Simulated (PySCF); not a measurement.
**Geometry relaxation of ZrO**

ZrO, SMILES [O][Zr], computed with wB97M-D3(BJ)/DZP-DKH, RKS, sfX2C (PySCF 2.14.0).

Figures and captions count atoms from 1; the log counts them from 0 in places.

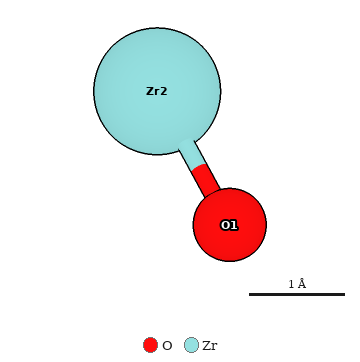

The structure as given in the input (ball-and-stick view, seen at an oblique angle; atoms are numbered from 1 in the order of the input). Sticks mark near contacts.

**The input (input.py)**
```python
# ZrO
from pyscf import gto, dft
from pyscf import df
from pyscf.geomopt.geometric_solver import kernel as optimise

mol = gto.M(
    atom='''
O      0.000000     0.000000     0.000000
Zr     0.000000     0.000000     1.711600
''',
    max_memory=1860,
    basis='dzp-dkh',
    verbose=3,
    spin=0,
)

mf = dft.RKS(mol)
mf.xc = 'wb97m-d3bj'
mf = mf.sfx2c1e()
mf = mf.density_fit(auxbasis=df.aug_etb(mol, beta=2.0))
mf.max_cycle = 100
converged, mol_eq = optimise(mf, maxsteps=50)
print('converged:', converged)
print(mol_eq.tostring())

mf.reset(mol_eq)
mol = mol_eq
mf.kernel()
etot = mf.e_tot
print('E = %.10f Eh' % etot)
```

Launched with:
```bash
OMP_NUM_THREADS=1 python input.py
```

**The program's output**
```
#|     Arguments passed to driver run_optimizer():      |#
customengine              <pyscf.geomopt.geometric_solver.PySCFEngine object>
maxiter                   50
----------------------------------------------------------
Custom engine selected.
Bonds will be generated from interatomic distances less than 1.20 times sum of covalent radii
6 internal coordinates being used (instead of 6 Cartesians)
Internal coordinate system (atoms numbered from 1):
Distance 1-2
Translation-X 1-2
Translation-Y 1-2
Translation-Z 1-2
Rotation-A 1-2
Rotation-B 1-2
Rotation-C 1-2
<class 'geometric.internal.Distance'> : 1
<class 'geometric.internal.TranslationX'> : 1
<class 'geometric.internal.TranslationY'> : 1
<class 'geometric.internal.TranslationZ'> : 1
<class 'geometric.internal.RotationA'> : 1
<class 'geometric.internal.RotationB'> : 1
<class 'geometric.internal.RotationC'> : 1
> ===== Optimization Info: ====
> Job type: Energy minimization
> Maximum number of optimization cycles: 50
> Initial / maximum trust radius (Angstrom): 0.100 / 0.300
> Convergence Criteria:
> Will converge when all 5 criteria are reached:
>  |Delta-E| < 1.00e-06
>  RMS-Grad  < 3.00e-04
>  Max-Grad  < 4.50e-04
>  RMS-Disp  < 1.20e-03
>  Max-Disp  < 1.80e-03
> === End Optimization Info ===

Geometry optimization cycle 1
Cartesian coordinates (Angstrom)
 Atom        New coordinates             dX        dY        dZ
   O   0.000000   0.000000   0.000000    0.000000  0.000000  0.000000
  Zr   0.000000   0.000000   1.711600    0.000000  0.000000  0.000000

WARN: Mole.unit (angstrom) is changed to Bohr

converged SCF energy = -3673.29590445066
--------------- DFsfX2C1eRKS_Scanner gradients ---------------
         x                y                z
0 O     0.0000000000     0.0000000000     0.0053858735
1 Zr    -0.0000000000    -0.0000000000    -0.0053705639
----------------------------------------------
cycle 1: E = -3673.29590445  dE = -3673.3  norm(grad) = 0.00760596
Step    0 : Gradient = 5.378e-03/5.386e-03 (rms/max) Energy = -3673.2959044507
Hessian Eigenvalues: 5.00000e-02 5.00000e-02 5.00000e-02 ... 5.00000e-02 5.00000e-02 3.45296e-01

Geometry optimization cycle 2
Cartesian coordinates (Angstrom)
 Atom        New coordinates             dX        dY        dZ
   O  -0.000000  -0.000000  -0.004283   -0.000000 -0.000000 -0.004283
  Zr   0.000000   0.000000   1.715559    0.000000  0.000000  0.003959
converged SCF energy = -3673.29591690811
--------------- DFsfX2C1eRKS_Scanner gradients ---------------
         x                y                z
0 O     0.0000000000     0.0000000000    -0.0036804990
1 Zr    -0.0000000000    -0.0000000000     0.0036973595
----------------------------------------------
cycle 2: E = -3673.29591691  dE = -1.24575e-05  norm(grad) = 0.00521695
Step    1 : Displace = 4.121e-03/4.121e-03 (rms/max) Trust = 1.000e-01 (=) Grad = 3.689e-03/3.697e-03 (rms/max) E (change) = -3673.2959169081 (-1.246e-05) Quality = 0.297
Hessian Eigenvalues: 4.99950e-02 5.00000e-02 5.00000e-02 ... 5.00000e-02 5.00000e-02 5.82158e-01

Geometry optimization cycle 3
Cartesian coordinates (Angstrom)
 Atom        New coordinates             dX        dY        dZ
   O  -0.000000  -0.000000  -0.002713   -0.000000 -0.000000  0.001571
  Zr   0.000000   0.000000   1.713777    0.000000  0.000000 -0.001782
converged SCF energy = -3673.29592885781
--------------- DFsfX2C1eRKS_Scanner gradients ---------------
         x                y                z
0 O    -0.0000000000    -0.0000000000    -0.0000319366
1 Zr     0.0000000000     0.0000000000     0.0000482308
----------------------------------------------
cycle 3: E = -3673.29592886  dE = -1.19497e-05  norm(grad) = 5.7846e-05
Step    2 : Displace = 1.677e-03/1.677e-03 (rms/max) Trust = 1.000e-01 (=) Grad = 4.090e-05/4.823e-05 (rms/max) E (change) = -3673.2959288578 (-1.195e-05) Quality = 1.022
Hessian Eigenvalues: 4.99809e-02 5.00000e-02 5.00000e-02 ... 5.00000e-02 5.00000e-02 5.75916e-01

Geometry optimization cycle 4
Cartesian coordinates (Angstrom)
 Atom        New coordinates             dX        dY        dZ
   O  -0.000000   0.000000  -0.002868    0.000000  0.000000 -0.000155
  Zr   0.000000  -0.000000   1.713584   -0.000000 -0.000000 -0.000192
converged SCF energy = -3673.29592886043
--------------- DFsfX2C1eRKS_Scanner gradients ---------------
         x                y                z
0 O     0.0000000000     0.0000000000     0.0000072167
1 Zr    -0.0000000000    -0.0000000000     0.0000090663
----------------------------------------------
cycle 4: E = -3673.29592886  dE = -2.61798e-09  norm(grad) = 1.15879e-05
```

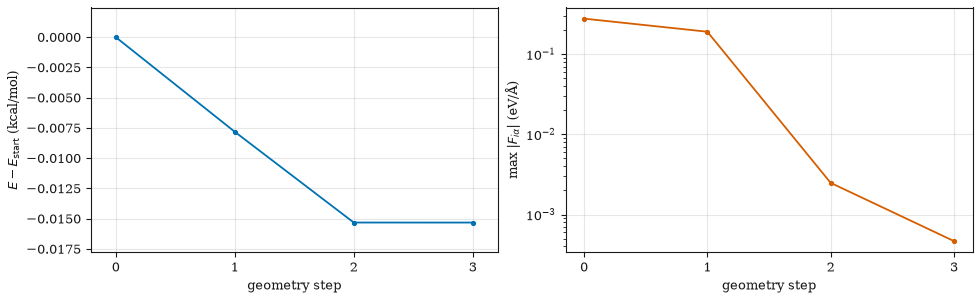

Progress of the relaxation, step by step (steps are counted from 0). After 3 geometry steps the energy has fallen by 0.02 kcal/mol. Largest force component: 0.28 eV/Å at the start, 0.00047 eV/Å at the end. The atoms keep their places after the best rigid fit (all moves are under 0.005 Å). Among the contacts that change: O1–Zr2 1.712 → 1.716 Å. (Atoms are counted from 1 in the order of the input.)

```
Step    3 : Displace = 1.864e-05/1.864e-05 (rms/max) Trust = 1.414e-01 (+) Grad = 8.194e-06/9.066e-06 (rms/max) E (change) = -3673.2959288604 (-2.618e-09) Quality = 0.641
Hessian Eigenvalues: 4.99809e-02 5.00000e-02 5.00000e-02 ... 5.00000e-02 5.00000e-02 5.75916e-01
Converged! =D

converged: True
O          -0.00000000        0.00000000       -0.00286750
Zr          0.00000000       -0.00000000        1.71358449
converged SCF energy = -3673.29592886042
E = -3673.2959288604 Eh
```

**Trajectory as extended XYZ (Å, eV, eV/Å), 4 frames, from step=0 to step=3**
```
2
Properties=species:S:1:pos:R:3:forces:R:3 step=0 energy=-99955.47365
O     0.0000    0.0000    0.0000    0.0000   0.0000  -0.2770
Zr    0.0000    0.0000    1.7116    0.0000   0.0000   0.2762
2
Properties=species:S:1:pos:R:3:forces:R:3 step=1 energy=-99955.47399
O     0.0000    0.0000   -0.0043    0.0000   0.0000   0.1893
Zr    0.0000    0.0000    1.7156    0.0000   0.0000  -0.1901
2
Properties=species:S:1:pos:R:3:forces:R:3 step=2 energy=-99955.47432
O     0.0000    0.0000   -0.0027    0.0000   0.0000   0.0016
Zr    0.0000    0.0000    1.7138    0.0000   0.0000  -0.0025
2
Properties=species:S:1:pos:R:3:forces:R:3 step=3 energy=-99955.47432
O     0.0000    0.0000   -0.0029    0.0000   0.0000  -0.0004
Zr    0.0000    0.0000    1.7136    0.0000   0.0000  -0.0005
```

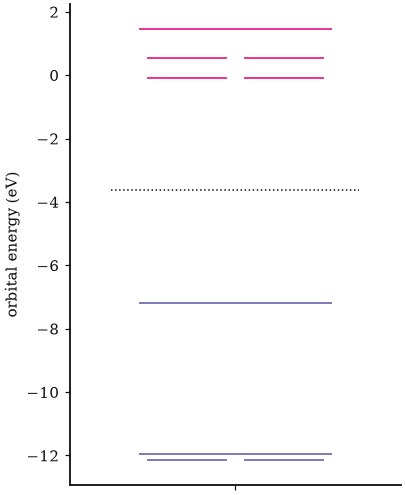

Orbital energies near the frontier; the dotted line parts filled from empty levels, and levels within 0.02 eV of each other stand side by side. Highest filled −7.18 eV, lowest empty −0.09 eV, 7.09 eV apart.

**Results in brief**

```csv
quantity,value
outcome,converged
total energy,−3673.295929 hartree
dispersion energy,−0.000761 hartree
basis functions,63
HOMO,−7.18 eV
LUMO,−0.09 eV
dipole moment,2.56 D
hardware,"1 thread of Intel Xeon @ 2.50GHz (Skylake/Cascade Lake), 189 GiB of memory available, shared host"
wall time,44 s
peak memory,0.42 GiB
```
